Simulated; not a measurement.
## Cd3TeSe2: geometry relaxation

- system: Cd3TeSe2 (I-4m2, 6 atoms in the cell)
- method: DFT PBE, scalar-relativistic, plane waves, PAW, no spin polarisation

The structure was made by a generator, so it may or may not be a known phase.

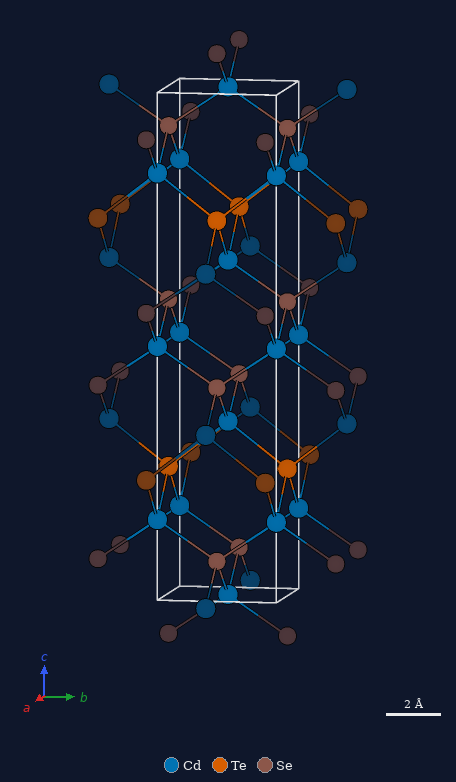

The structure as given in the input (ball-and-stick view of the cell 2 times as large as that of the calculation, set on its symmetry axes, seen slightly off an axis; neighbours outside the cell are drawn fainter).

### Input
```yaml
crystal:
  lattice:
    - [-2.2433336968, 2.2433336968, 9.4816244235]
    - [2.2433336968, -2.2433336968, 9.4816244235]
    - [2.2433336968, 2.2433336968, -9.4816244235]
  atoms:
    - { symbol: Cd, position: [0.8413213827, 0.8413213827, 0.0] }
    - { symbol: Cd, position: [0.5, 0.5, 0.0] }
    - { symbol: Cd, position: [0.1586786173, 0.1586786173, 0.0] }
    - { symbol: Te, position: [0.25, 0.75, 0.5] }
    - { symbol: Se, position: [0.5791270877, 0.0791270877, 0.5] }
    - { symbol: Se, position: [0.9208729123, 0.4208729123, 0.5] }
basis:
  ecutwfc: 420
kpoints:
  mp_grid: { grid: [12, 12, 12] }
hamiltonian:
  xc: pbe
scf:
  occupations: { method: fixed }
output:
  forces: true
  stress: true
  eigenvalues: true
  write_density: true
  write_potential: true
  elf: true
  volumetric_format: npy
relax:
  adjacent_minimum: "off"
  f_tol: 0.001
  max_steps: 60
  cell: { stress_tol: 0.01 }
```

Command:
```bash
dft run input.yaml --threads 1 --pin off --max-ram 2560MiB --backend cpu --events-out ev --progress --plain --runs-dir out
```

### The program's output
```
basis.fft_grid_basis auto: the FFT boxes are laid along the combinations [[1, -1, 0], [0, 1, 0], [1, 0, 1]] of the cell's own vectors, 6.345, 9.998 and 4.487 Å long. The dense box has 45×72×30 points. Along the cell's own vectors, as sized, it would have 72×72×72, 3.84 times as many. Of the 8 symmetry operations that the crystal satisfies within crystal.symmetry.tolerance (time reversal apart; of a slab, those that keep its plane) the dense box along the cell's own vectors carries 8, and the one as laid loses 7 of those. basis.fft_grid_basis: typed keeps the cell's own vectors: state it where this run's energies or levels are differenced outside the engine with another run's, or held beside a run that keeps those vectors. Those combinations have planes normal to reciprocal vector 3, as the cell's own vectors have. Each planar average written beside output.write_density, output.write_potential has a row for each plane of the box: 30. The volumetric files lie along those combinations, not along the cell's own vectors: a cube or XSF file states them, and fields.json those of NumPy files.
Engine: dft, x86_64-unknown-linux-gnu
Pseudopotentials: kind: paw
Pseudopotential: Cd, paw, valence charge 20, recommended cutoff 420 eV (normal), Cd.paw
Pseudopotential: Te, paw, valence charge 16, recommended cutoff 420 eV (normal), Te.paw
Pseudopotential: Se, paw, valence charge 16, recommended cutoff 420 eV (normal), Se.paw
Functional definition: PBE
  parameter kappa = 0.804
  parameter beta = 0.06672455060314922
  exchange = pbe_x(kappa = kappa, mu = beta*pi^2/3)
  correlation = pbe_c(beta = beta)
Crystal: 6 atoms, lattice volume = 190.867 Å³
Basis set: ecut = 420 eV, 3759 PW (Γ), FFT grids on a1−a2, a2, a1+a3, exchange–correlation on 90×144×60 points (8 copies of the dense FFT grid, shifted against one another)
Bands: 65, of which v1, the nominal top of the filled ones, is band 54 counted from 1 (53 counted from 0)
Symmetry: 8 space group operations
Space group: I-4m2 (ITA 119), of the structure as read, at distance tolerance 5.8e-5 Å
k-points: 163 of 1728 (time reversal used)
Non-local potential: Cd, projectors of the file, l = 0: 3, l = 1: 2, l = 2: 2, l = 3: 1
Non-local potential: Te, projectors of the file, l = 0: 2, l = 1: 2, l = 2: 2, l = 3: 2
Non-local potential: Se, projectors of the file, l = 0: 2, l = 1: 2, l = 2: 3, l = 3: 1
PAW form: soft (Blöchl's): semilocal exchange-correlation on the pseudo side does not see the compensation charge
PAW one-centre angular grid: Cd, 590 points (default); XC on 64 Gauss nodes
PAW one-centre angular grid: Te, 590 points (default); XC on 64 Gauss nodes
PAW one-centre angular grid: Se, 590 points (default); XC on 64 Gauss nodes
Initial density: superposition of atomic densities (neutral atoms: chi_scale 0, normalization atom), corrected by the library's trained network
Initial wavefunctions: pseudopotential atomic-orbital guess
Functional: x = pbe(κ = 0.804, μ = 0.2195149727645171), c = pbe(β = 0.06672455060314922)
SCF iter   1: F=—  HF=-42684.867199 eV  |F-HF|=—  |Δ(HF+E_count)|=         —  Δρ=1.30e-3  dr2=7.90e-3  ethr=1.77e-3  ⟨swp⟩=4.9  Hψ=31617  notcnv=0  defer=1374
preconditioner: auto → Resta (q_TF=auto, 2.481 Å⁻¹)  ε∞=4.0  [insulator: Δε(μ)=0.384 eV  Ē_g=11.419 eV  n_scr=50 (ndim 8)  ℏωp=19.8 eV  f_vac=0.214  ε∞_Penn≈4.0]
SCF iter   2: F=—  HF=-42684.867189 eV  |F-HF|=—  |Δ(HF+E_count)|=   9.86e-6  Δρ=6.43e-4  dr2=1.80e-3  ethr=7.32e-6  ⟨swp⟩=2.4  Hψ=17115  notcnv=0  defer=1467
SCF iter   3: F=—  HF=-42684.867195 eV  |F-HF|=—  |Δ(HF+E_count)|=   5.18e-6  Δρ=2.30e-4  dr2=1.61e-4  ethr=1.67e-6  ⟨swp⟩=2.0  Hψ=14110  notcnv=0  defer=1467
SCF iter   4: F=—  HF=-42684.867294 eV  |F-HF|=—  |Δ(HF+E_count)|=   9.91e-5  Δρ=1.05e-4  dr2=3.82e-5  ethr=1.49e-7  ⟨swp⟩=2.0  Hψ=14152  notcnv=0  defer=1431
SCF iter   5: F=—  HF=-42684.867375 eV  |F-HF|=—  |Δ(HF+E_count)|=   8.15e-5  Δρ=3.42e-5  dr2=3.01e-6  ethr=3.53e-8  ⟨swp⟩=2.0  Hψ=14043  notcnv=0  defer=1210
SCF iter   6: F=—  HF=-42684.867380 eV  |F-HF|=—  |Δ(HF+E_count)|=   5.16e-6  Δρ=1.30e-5  dr2=3.63e-7  ethr=2.79e-9  ⟨swp⟩=2.6  Hψ=17968  notcnv=0  defer=1311
SCF iter   7: F=-42684.867381 eV  HF=-42684.867381 eV  |F-HF|=2.48e-8  |Δ(HF+E_count)|=   6.80e-7  Δρ=5.47e-6  dr2=6.92e-8  ethr=9.26e-11  ⟨swp⟩=16.9  Hψ=96809  notcnv=0
SCF 1 converged in 7 iterations: F = -42684.867381 eV  dr2 = 6.92e-8
  greatest PAW one-centre occupation: 1.000 electrons in one spin orbital (limit 2), on the Cd atom at site 0 (counted from 0), in its partial waves of l = 0
relax step   1: F+E_penalty+E_count = -42684.86738118 eV  Δ(F+E_penalty+E_count) = +0.000e0 eV  max|allowed force component| = 7.420e-4 eV/Å  Δτ_max = 0.0000 Å  P = -0.002 GPa  Ω = 190.867 Å³  (7 SCF iters, dr2 threshold 1.00e-7 eV, accepted)
Initial density: handed on by an earlier stage of this run
Initial wavefunctions: pseudopotential atomic-orbital guess (no wavefunctions were taken with the density)
iter 1 solved again at ethr=1.02e-7 eV; its pass at ethr=3.10e-3 eV (dr2=1.10e-4 eV) is discarded
SCF iter   1: F=—  HF=-42684.867367 eV  |F-HF|=—  |Δ(HF+E_count)|=         —  Δρ=5.39e-6  dr2=6.82e-8  ethr=1.02e-7  ⟨swp⟩=4.0  Hψ=57888  notcnv=0  defer=1466
preconditioner: auto → Resta (q_TF=auto, 2.481 Å⁻¹)  ε∞=4.0  [insulator: Δε(μ)=0.392 eV  Ē_g=11.410 eV  n_scr=50 (ndim 8)  ℏωp=19.8 eV  f_vac=0.211  ε∞_Penn≈4.0]
SCF iter   2: F=—  HF=-42684.867381 eV  |F-HF|=—  |Δ(HF+E_count)|=   1.44e-5  Δρ=2.41e-6  dr2=1.73e-8  ethr=6.32e-11  ⟨swp⟩=2.9  Hψ=21113  notcnv=0  defer=1391
SCF iter   3: F=—  HF=-42684.867381 eV  |F-HF|=—  |Δ(HF+E_count)|=   3.23e-8  Δρ=1.42e-6  dr2=7.45e-9  ethr=1.60e-11  ⟨swp⟩=2.0  Hψ=12157  notcnv=0  defer=1391
SCF iter   4: F=—  HF=-42684.867381 eV  |F-HF|=—  |Δ(HF+E_count)|=   2.54e-8  Δρ=4.07e-7  dr2=5.69e-10  ethr=6.89e-12  ⟨swp⟩=2.1  Hψ=13984  notcnv=0  defer=1391
SCF iter   5: F=—  HF=-42684.867381 eV  |F-HF|=—  |Δ(HF+E_count)|=  8.22e-10  Δρ=1.77e-7  dr2=8.47e-11  ethr=1.00e-12  ⟨swp⟩=2.0  Hψ=13622  notcnv=0  defer=1391
SCF iter   6: F=—  HF=-42684.867381 eV  |F-HF|=—  |Δ(HF+E_count)|=  5.09e-11  Δρ=3.63e-8  dr2=3.24e-12  ethr=1.00e-12  ⟨swp⟩=1.9  Hψ=9891  notcnv=0  defer=1391
SCF iter   7: F=-42684.867381 eV  HF=-42684.867381 eV  |F-HF|=7.28e-12  |Δ(HF+E_count)|=  1.46e-11  Δρ=1.23e-8  dr2=4.07e-13  ethr=1.00e-12  ⟨swp⟩=12.7  Hψ=61360  notcnv=0
SCF 2 converged in 7 iterations: F = -42684.867381 eV  dr2 = 4.07e-13
  greatest PAW one-centre occupation: 1.000 electrons in one spin orbital (limit 2), on the Cd atom at site 2 (counted from 0), in its partial waves of l = 0
relax step   2: F+E_penalty+E_count = -42684.86738124 eV  Δ(F+E_penalty+E_count) = -5.514e-8 eV  max|allowed force component| = 7.561e-4 eV/Å  Δτ_max = 0.0000 Å  P = -0.002 GPa  Ω = 190.867 Å³  stress off target by 5.57e-3 GPa  SCF on the basis re-selected at this cell (its energy is not comparable with the rows above)  (7 SCF iters)
```

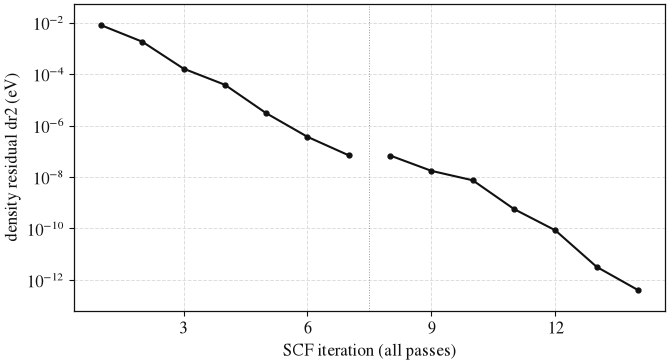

Convergence of the self-consistent field: density residual dr2 against the SCF iteration. The dotted lines part the SCF passes of the relaxation: geometry steps, rejected trials and re-solves on a re-selected basis. The passes take 7 and 7 iterations.

```
basis re-selected at this cell: Δ(F+E_penalty+E_count) = -5.514e-8 eV, ΔP = +0.000 GPa vs the last step (what re-selecting the basis moved, of the pressure what is left beyond the Pulay correction that the steps carried, after the strain that the cell walked since its last selection, with what the two solves' SCF thresholds leave and, on support functions, any second-order correction that the steps lacked; it is no measure of the basis error at this ecutwfc). This SCF's stress stands 5.57e-3 GPa from its target on what of the cell is left free (relax.cell.stress_tol is 1.00e-2 GPa) and its largest allowed force component is 7.56e-4 eV/Å (relax.f_tol is 1.00e-3 eV/Å): within both
SCF converged after 7 iterations
Free energy (F): -42684.867381 eV
Harris-Foulkes:  -42684.867381 eV  (|F-HF|=7.28e-12)
Internal energy: -42684.867381 eV  (E = F + TS)
E sigma→0 (E₀):  -42684.867381 eV
Fermi energy:    6.769869 eV
--- Per-component energies (eV) ---
  E_band       = -2640.889136
  E_kinetic    = 1929.968733
  E_local      = -18669.685992  (includes V_loc(G=0)·N_el)
  E_nonlocal   = -1400.888535
  E_hartree    = 9013.755503
  E_xc         = -861.427037
  E_vxc        = -963.308652  (∫ρ·V_xc dr)
  E_paw        = -20735.963731  (= ΣΔE_a)
  E_vpaw       = -1564.484282  (= ΣTr[D̂ρ^β])
  E_aug_tail   = -0.001371  (compensation charges beyond the density's cutoff)
  E_ewald      = -11960.624952
  E_smearing   = -0.000000  (= −TS)
  E_closure    = 0.000000  (closes the sum)
  Σ components = -42684.867381   (vs F -42684.867381, Δ=0.00e0)
--- Forces (eV/Å), atoms counted from 1 ---
  atom   1  Cd     0.00000000     0.00000000     0.00075610
  atom   2  Cd     0.00000000     0.00000000     0.00000000
  atom   3  Cd     0.00000000     0.00000000    -0.00075610
  atom   4  Te    -0.00000000     0.00000000     0.00000000
  atom   5  Se    -0.00000000     0.00000000    -0.00037874
  atom   6  Se    -0.00000000     0.00000000     0.00037874
  max |Σ_I F_I| component: 8.29e-18 eV/Å
--- Stress (GPa, compression-positive) ---
        0.000122       0.000000       0.000000
        0.000000       0.000122       0.000000
        0.000000       0.000000      -0.005571
  P = ⅓ Tr σ = -0.0018 GPa (-0.018 kbar)
--- Band table (eV; the first three rows and the last of 163) ---
  k-point 0: bands = ["-95.0247", "-95.0247", "-94.9779", "-56.1041", "-56.1041", "-56.0880", "-56.0879", "-56.0778", "-56.0778", "-56.0552", "-56.0414", "-56.0414", "-40.0034", "-40.0034", "-40.0006", "-40.0005", "-39.9937", "-39.9937", "-39.9924", "-39.9924", "-39.9874", "-39.9873", "-28.9481", "-28.9481", "-28.9478", "-28.9277", "-28.9209", "-5.5888", "-5.3616", "-3.7661", "-1.1900", "-1.1900", "-1.1847", "-1.0703", "-1.0703", "-1.0340", "-1.0340", "-1.0231", "-1.0157", "-0.9210", "-0.9159", "-0.8997", "-0.8515", "-0.7830", "-0.7688", "3.3712", "3.6344", "5.1241", "5.1241", "5.5226", "5.5226", "6.6713", "6.7699", "6.7699", "7.1617", "9.9622", "9.9962", "10.1910", "10.3006", "12.1648", "12.1648", "12.1752", "14.2820", "14.2965", "14.6396"]
  k-point 1: bands = ["-95.0247", "-95.0247", "-94.9779", "-56.1041", "-56.1041", "-56.0880", "-56.0879", "-56.0778", "-56.0778", "-56.0552", "-56.0414", "-56.0414", "-40.0034", "-40.0034", "-40.0006", "-40.0005", "-39.9937", "-39.9937", "-39.9924", "-39.9924", "-39.9873", "-39.9873", "-28.9481", "-28.9481", "-28.9477", "-28.9276", "-28.9209", "-5.5673", "-5.3557", "-3.7487", "-1.1789", "-1.1739", "-1.1718", "-1.0808", "-1.0799", "-1.0519", "-1.0472", "-0.9954", "-0.9920", "-0.9198", "-0.9143", "-0.9005", "-0.8545", "-0.7513", "-0.7395", "3.2919", "3.5351", "5.0066", "5.1537", "5.4032", "5.4800", "6.0507", "6.5292", "6.6112", "7.9680", "10.1567", "10.1648", "10.4607", "10.6207", "11.8269", "12.3541", "12.3908", "13.4716", "13.5604", "14.6585"]
  k-point 2: bands = ["-95.0247", "-95.0247", "-94.9779", "-56.1041", "-56.1041", "-56.0880", "-56.0880", "-56.0778", "-56.0778", "-56.0552", "-56.0415", "-56.0415", "-40.0034", "-40.0034", "-40.0006", "-40.0005", "-39.9938", "-39.9937", "-39.9924", "-39.9924", "-39.9873", "-39.9873", "-28.9482", "-28.9482", "-28.9476", "-28.9274", "-28.9209", "-5.5087", "-5.3399", "-3.7009", "-1.1479", "-1.1449", "-1.1179", "-1.0904", "-1.0875", "-1.0689", "-1.0580", "-0.9632", "-0.9562", "-0.9264", "-0.9068", "-0.9019", "-0.8647", "-0.6704", "-0.6672", "3.1219", "3.3068", "4.6890", "4.9348", "5.0056", "5.4215", "5.7123", "6.1765", "6.2369", "8.9247", "10.4293", "10.4611", "11.1468", "11.2175", "11.5391", "12.4797", "12.6956", "12.9621", "13.1122", "14.5496"]
  k-point 162: bands = ["-95.0247", "-95.0247", "-94.9779", "-56.1041", "-56.1041", "-56.0880", "-56.0879", "-56.0778", "-56.0778", "-56.0552", "-56.0414", "-56.0414", "-40.0034", "-40.0034", "-40.0006", "-40.0005", "-39.9937", "-39.9937", "-39.9924", "-39.9924", "-39.9873", "-39.9873", "-28.9481", "-28.9481", "-28.9478", "-28.9277", "-28.9209", "-5.5771", "-5.3753", "-3.7661", "-1.1549", "-1.1549", "-1.1401", "-1.1401", "-1.1205", "-1.1022", "-1.0323", "-0.9987", "-0.9987", "-0.9471", "-0.9089", "-0.9079", "-0.8967", "-0.8504", "-0.5549", "2.8134", "4.9130", "4.9434", "4.9434", "5.1046", "5.9529", "5.9529", "6.4776", "6.4776", "8.9159", "9.0026", "9.8554", "9.9937", "11.0841", "11.2866", "12.7390", "12.7390", "13.2258", "13.2258", "14.6772"]
--- Relaxed structure (1 steps of the walk, 1 accepted, 1 SCFs on fresh bases) ---
  F+E_penalty+E_count = -42684.86738124 eV   max|allowed force component| = 7.561e-4 eV/Å   (the final SCF, on the basis selected at the relaxed cell)
  cell:  # Å, volume = 190.8668 Å³
    - [-2.2433336968, 2.2433336968, 9.4816244235]
    - [2.2433336968, -2.2433336968, 9.4816244235]
    - [2.2433336968, 2.2433336968, -9.4816244235]
  atoms:
    - { symbol: Cd, position: [0.8413213827, 0.8413213827, 0.0] }
    - { symbol: Cd, position: [0.5, 0.5, 0.0] }
    - { symbol: Cd, position: [0.1586786173, 0.1586786173, 0.0] }
    - { symbol: Te, position: [0.25000000000000006, 0.75, 0.5] }
    - { symbol: Se, position: [0.5791270877, 0.0791270877, 0.5] }
    - { symbol: Se, position: [0.9208729123, 0.4208729123, 0.5] }
```

### Trajectory as extended XYZ (Å, eV, eV/Å), 2 frames, from step=1 to step=2
```
6
Lattice="-2.2433 2.2433 9.4816 2.2433 -2.2433 9.4816 2.2433 2.2433 -9.4816" Properties=species:S:1:pos:R:3:forces:R:3 step=1 energy=-42684.86738 pressure_GPa=-0.00
Cd    0.0000    0.0000   15.9542    0.0000   0.0000   0.0007
Cd    0.0000    0.0000    9.4816    0.0000   0.0000   0.0000
Cd    0.0000    0.0000    3.0091    0.0000   0.0000  -0.0007
Te    2.2433    0.0000    4.7408    0.0000   0.0000   0.0000
Se    0.0000    2.2433    1.5005    0.0000   0.0000  -0.0004
Se    0.0000    2.2433    7.9811    0.0000   0.0000   0.0004
6
Lattice="-2.2433 2.2433 9.4816 2.2433 -2.2433 9.4816 2.2433 2.2433 -9.4816" Properties=species:S:1:pos:R:3:forces:R:3 step=2 energy=-42684.86738 pressure_GPa=-0.00
Cd    0.0000    0.0000   15.9542    0.0000   0.0000   0.0008
Cd    0.0000    0.0000    9.4816    0.0000   0.0000   0.0000
Cd    0.0000    0.0000    3.0091    0.0000   0.0000  -0.0008
Te    2.2433    0.0000    4.7408    0.0000   0.0000   0.0000
Se    0.0000    2.2433    1.5005    0.0000   0.0000  -0.0004
Se    0.0000    2.2433    7.9811    0.0000   0.0000   0.0004
```

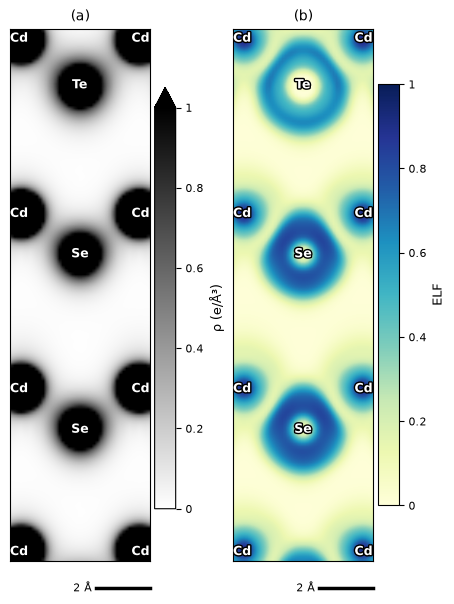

(a) valence electron density; (b) ELF on the (100) plane of the conventional cell. The section cuts through Cd, Te and Se sites. Cd–Se (2.70 Å): ρ is about 0.35 e/Å³ halfway; the ELF peaks at about 0.80 in the valence shell of Se, 0.8 Å from its nucleus, and drops to about 0.15 between the two atoms. Cd–Te (2.83 Å): ρ at the midpoint is about 0.34 e/Å³; the ELF is about 0.50 at the midpoint. Away from the nuclei the density in this plane falls to 0.006 e/Å³ at its lowest. The strong features right at Cd lie inside the PAW spheres (semicore, d or f shells) and say nothing about bonding. Core electrons are frozen (PAW), so the fields are smoothed inside the atomic spheres.

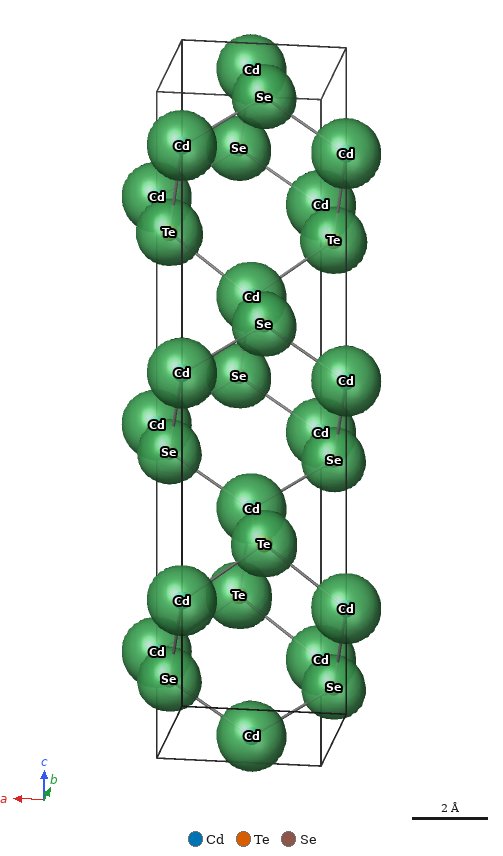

Isosurface of the valence pseudo-density at 0.8 e/Å³ (green), seen at an oblique angle. Sticks mark near contacts. The outline is the cell set on symmetry axes. At this value the density breaks into separate islands; it holds about 75 % of the electrons treated as valence (semicore included). It is pinched off along the Cd–Se (2.70 Å) and Cd–Te (2.83 Å) contacts. On the grid the lowest density along these lines, outside the cores, is 0.34 e/Å³ (Cd–Se, 2.70 Å) and 0.32 e/Å³ (Cd–Te, 2.83 Å).

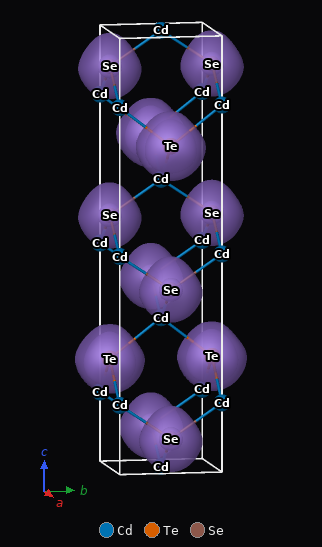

Isosurface of the electron localisation function at 0.6 (purple), seen slightly off an axis. Core shells and regions of very low density are left out. Sticks mark near contacts. The outline is the cell set on symmetry axes. Profiles from the grid: Cd–Se (2.70 Å): the ELF peaks at about 0.80 in the valence shell of Se, 0.8 Å from its nucleus, and drops to about 0.15 between the two atoms. Cd–Te (2.83 Å): the ELF is about 0.50 at the midpoint.

### Results in brief

- outcome: converged
- space group (tolerance 0.01 Å): I-4m2 (119)
- electrons treated: 108
- free energy: −42684.8674 eV
- Fermi energy: 6.770 eV
- gap on the k-point mesh: 0.39 eV
- pressure: 0.00 GPa
- final volume: 190.87 Å³
- largest force (length of the vector) at the end: 0.001 eV/Å
- final cell: a = 9.998 Å, b = 9.998 Å, c = 9.998 Å, α = 154.07°, β = 154.07°, γ = 37.00°
- hardware: 1 thread of Intel Xeon (Granite Rapids), 128 GiB of memory available, shared host
- wall time: 3.3 min
- peak memory: 1.5 GiB
